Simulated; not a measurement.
# SiO2 (P3_121): V_O (F centre), q = 0, part 2 of 2

How does the lattice of SiO2 (P3_121) respond to V_O (F centre) at charge 0, and which states lie at the filling edge? The model is a cell of 36 host atoms with 1 O taken out.

Plane-wave PAW DFT, PBE; relaxation and single points of a defect supercell.

So far. Step 2 (Relaxing the atoms, PBE): Among the atoms that came to bonding distance: Si4–Si23 2.49 Å (from 3.12).

## (3) Single point on the relaxed structure

Level of this step: plane-wave PAW DFT, PBE; single point of a neutral defect supercell on the structure relaxed with PBE.

This run also reports how far each state near the gap is spread.

q0.point/input.yaml reads:

```yaml
crystal:
  checkpoint: "../q0.relax_smeared.run"
  host: checkpoint
basis:
  ecutwfc: 420
  xc_grid: 2
hamiltonian:
  xc: pbe
kpoints:
  mp_grid: { grid: [1, 1, 1] }
scf:
  occupations: { method: fermi_dirac, width: 0.01 }
  max_iter: 60
output:
  forces: true
  eigenvalues: true
  charged_corrections:
    epsilon: [2.43, 2.43, 2.45]
    static_epsilon: [4.56, 4.56, 4.79]
    defect_position: [0.466062, 0.319818, 0.473304]
  eigenstates: { localisation: true }
  populations: true
  band_densities: [{ bands: [v1, v1] }, { bands: [c1, c1] }]
  write_density: true
  write_potential: true
  volumetric_format: npy
checkpoint:
  read: "../q0.relax_smeared.run"
  write: "../q0.point.run"
  compress: false
  write_wavefunctions: false
  write_every: 100000
```

The run is started by

```bash
$ dft run input.yaml --threads 4 --pin off --max-ram 7536MiB --backend cpu --events-out ev --progress --plain --runs-dir out
```

Numbers of over 12 decimals in the logs are rounded to 6 here.

The program printed:

```text
[...]
crystal.checkpoint: the structure is that of <dir>, a `relax` run, at its step 9: its result, under pbe at a charge of 0 e; 35 atoms read, 0 with a starting moment; crystal.structure_sha256 for this input is
[...]
Crystal: 35 atoms, lattice volume = 481.156 Å³
Basis set: ecut = 420 eV, 9407 PW (Γ), exchange–correlation on 100×100×144 points (8 copies of the dense FFT grid, shifted against one another)
Bands: 128, of which v1, the nominal top of the filled ones, is band 93 counted from 1 (92 counted from 0)
Symmetry: 1 space group operations
[...]
k-points: 1
[...]
Stability of the state it starts from, as read at its close in the unpolarized treatment: not read negative (Ritz values of 1 − χ₀K, real part plus size of imaginary part, from 1.0 to 1.3, by its mixing steps under no symmetry)
[...]
SCF iter   1: F=—  HF=-20718.604494 eV  |F-HF|=—  |Δ(HF+E_count)|=         —  Δρ=2.84e-6  dr2=3.19e-8  ethr=5.43e-11  ⟨swp⟩=5.0  Hψ=312  notcnv=0
[...]
SCF iter   2: F=-20718.604494 eV  HF=-20718.604494 eV  |F-HF|=5.53e-9  |Δ(HF+E_count)|=   1.78e-9  Δρ=9.87e-7  dr2=5.74e-9  ethr=1.71e-11  ⟨swp⟩=8.0  Hψ=730  notcnv=0
SCF 1 converged in 2 iterations: F = -20718.604494 eV  dr2 = 5.74e-9
[...]
SCF converged after 2 iterations
Free energy (F): -20718.604494 eV
[...]
Internal energy: -20718.604494 eV  (E = F + TS)
E sigma→0 (E₀):  -20718.604494 eV
Fermi energy:    5.031153 eV
[...]
--- Forces (eV/Å), atoms counted from 1 ---
  atom   1  Si     0.00170210     0.00225078    -0.00069419
  atom   2  Si    -0.00258596    -0.00121261     0.00111233
  [... 1 atom left out ...]
  atom   4  Si    -0.00010574     0.00069880     0.00244836
  [... 3 atoms left out ...]
  atom   8  O     -0.00038986    -0.00255266    -0.00035555
  atom   9  O     -0.00133505    -0.00093155    -0.00058379
  [... 2 atoms left out ...]
  atom  12  O      0.00168988    -0.00020660     0.00041564
  [... 7 atoms left out ...]
  atom  20  Si    -0.00442700    -0.00323292    -0.00088405
  [... 2 atoms left out ...]
  atom  23  Si     0.00018572    -0.00124450    -0.00163065
  atom  24  O     -0.00089898     0.00118189    -0.00064713
  [... 3 atoms left out ...]
  atom  28  O      0.00224953     0.00387354     0.00076981
  [... 4 atoms left out ...]
  atom  33  O     -0.00031034    -0.00068769    -0.00002432
  [... 1 atom left out ...]
  atom  35  O      0.00102865     0.00023010    -0.00125177
  max |Σ_I F_I| component: 1.36e-5 eV/Å
--- Band table (eV) ---
[...]
--- Löwdin populations: 35 sites ---
  site symbol       q [e]
     0     Si      2.2390
     1     Si      2.2073
  [... 1 atom left out ...]
     3     Si      2.6201
  [... 3 atoms left out ...]
     7      O      6.7729
     8      O      6.7746
  [... 2 atoms left out ...]
    11      O      6.7810
  [... 7 atoms left out ...]
    19     Si      2.2130
  [... 2 atoms left out ...]
    22     Si      2.6153
    23      O      6.7897
  [... 3 atoms left out ...]
    27      O      6.7839
  [... 4 atoms left out ...]
    32      O      6.7825
  [... 1 atom left out ...]
    34      O      6.7839
  spilling = 0.013590 (of n_electrons = 186.000000)
--- Band densities, each state counted as filled ---
  window                                       electrons  max residual (eV)  cut levels
  bands: [v1, v1]                               2.000000             1.2e-9           0
  bands: [c1, c1]                               2.000000             4.7e-5           0
```

It took 1.1 s on 4 threads of Intel Xeon Platinum 8488C (Sapphire Rapids), shared host; peak memory 0.65 GiB.

From eigenstates.tsv, first k-point; energies on the run's zero. The participation number counts the atoms that a state is spread over, of 35; bands count from 0.

```tsv
spin	band	energy (eV)	occupation	participation	largest share on	share
both	87	1.494	2.00	13.1	O24	0.14
both	88	1.550	2.00	16.4	O10	0.13
both	89	1.641	2.00	14.3	O15	0.12
both	90	1.708	2.00	18.5	O8	0.10
both	91	1.762	2.00	10.4	O9	0.15
both	92	2.279	2.00	8.5	Si4	0.20
both	93	7.783	0.00	32.5	O30	0.04
both	94	8.500	0.00	8.0	Si23	0.25
both	95	8.889	0.00	7.6	Si23	0.26
both	96	9.009	0.00	6.1	Si4	0.30
both	97	10.038	0.00	28.7	O30	0.06
```

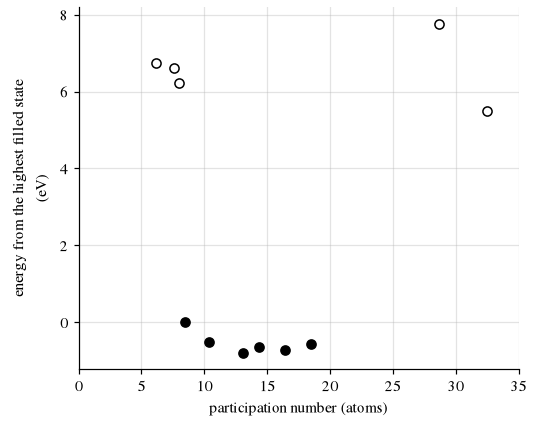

States next to the filling edge at the first k-point: energy against spread. Filled marks are occupied, open marks empty.

Under PBE at the zone centre alone, the highest filled state is spread over 8 of 35 atoms, and the lowest empty one, 5.50 eV above it, is spread over 32 of 35 atoms.

Löwdin populations of the atoms near the centre, and their excess over far atoms of the same element, which can also hold differences between inequivalent host sites (the log counts sites from 0):

```tsv
atom	distance from the centre (Å)	electrons	excess
Si23	1.22	2.615	0.406
Si4	1.40	2.620	0.411
O28	2.19	6.784	-0.006
O35	2.40	6.784	-0.005
O33	2.42	6.782	-0.007
O8	2.52	6.773	-0.017
O9	2.54	6.775	-0.015
O12	2.60	6.781	-0.008
```

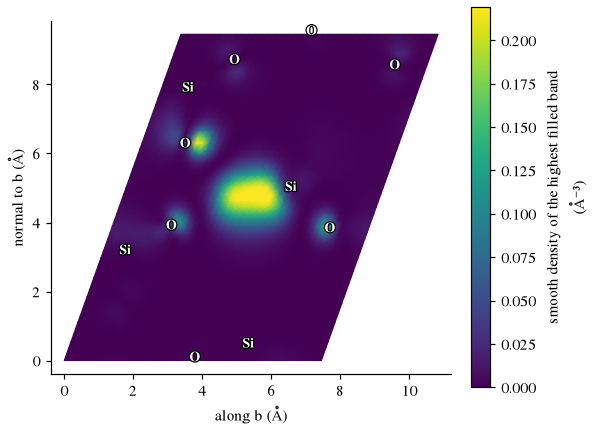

Smooth density of the highest filled band in the bc plane at fractional x = 0.477, through the centre, with atoms of Si and O within 0.45 Å of it.

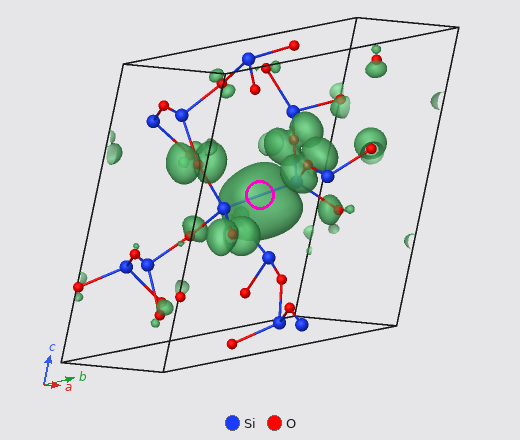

Surface of smooth density of the highest filled band = 0.025 Å⁻³, which holds about 70 % of the integral of its size. A ring marks the centre wherever it is empty. Bonds to atoms that aren't drawn are left out.

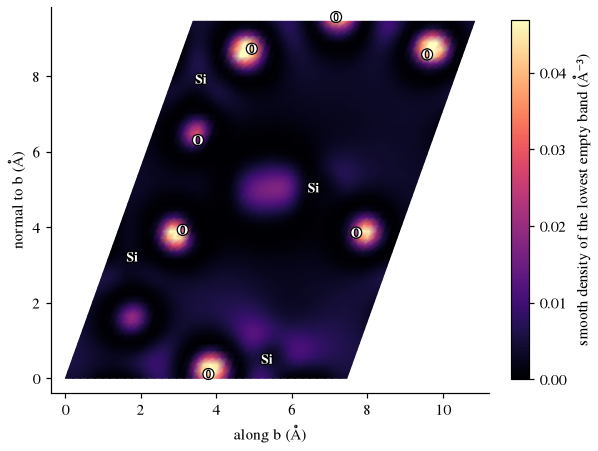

Smooth density of the lowest empty band in the bc plane at fractional x = 0.477, through the centre, with atoms of Si and O within 0.45 Å of it.

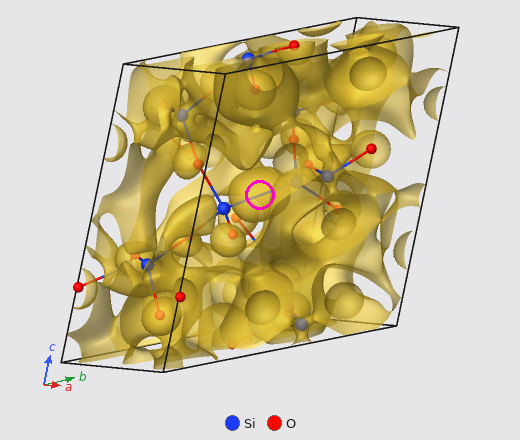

Surface of smooth density of the lowest empty band = 0.004 Å⁻³, which holds about 70 % of the integral of its size. A ring marks the centre wherever it is empty. Bonds to atoms that aren't drawn are left out.

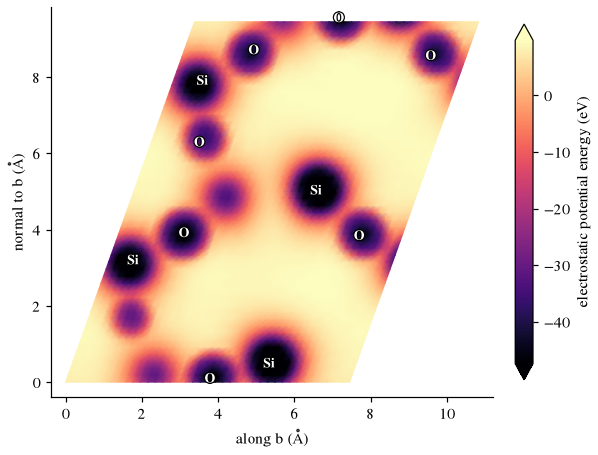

Electrostatic potential energy in the bc plane at fractional x = 0.477, through the centre, with atoms of Si and O within 0.45 Å of it. With pseudopotentials it is smooth inside the atoms' cores, unlike the true potential.

## (4) Results

```yaml
charge: 0
total_moment: none, the run has no spin polarisation
energy_gained_in_the_first_finished_relaxation_of_this_state_as_set_up: 2.00 eV, from the randomly displaced start
largest_displacement_from_the_ideal_sites: 0.60 Å
atoms_nearest_to_the_centre: Si 1.22, Si 1.40, O 2.19, O 2.40, O 2.42, O 2.52, O 2.54 Å
highest_filled_state_at_the_first_k_point: spread over 8 of 35 atoms
lowest_empty_state_at_the_first_k_point: 5.50 eV above it, spread over 32 of 35 atoms
```

At charge 0 the cell relaxes by 2.00 eV from its start (a figure that depends in part on that start) in its first finished relaxation; after the last one (PBE) atoms stand up to 0.60 Å from the ideal sites; at the first k-point the highest filled state is spread over 8 of 35 atoms and the lowest empty one lies 5.50 eV above it. The energy fell by 2.002 eV from the randomly displaced start; against the sites as typed, O28 ends farthest off, by 0.60 Å, once the mean shift is taken out. Keep in mind: sampling at the zone centre alone can move energies of charged and open-shell states by tenths of an eV or more in cells of this size; the images are only 7.5 Å apart; PBE makes the gap too small and tends to spread out bound carriers.

[Logs are printed without paths, hosts, clocks, repeated set-up lines and the standing remarks that a program may print on its own settings, such as how far it seeks lower states.]

[Hosts, paths, dates, database ids (printed as entryN), source tags and the programs' standing remarks are cut or masked in the printed files.]

[A defect's name tells the site on which it was built; relaxed atoms can leave that site.]

[For some hosts the program warned that the k-mesh of the response run may be too coarse for force constants and the static dielectric constant; such warnings are not shown here.]
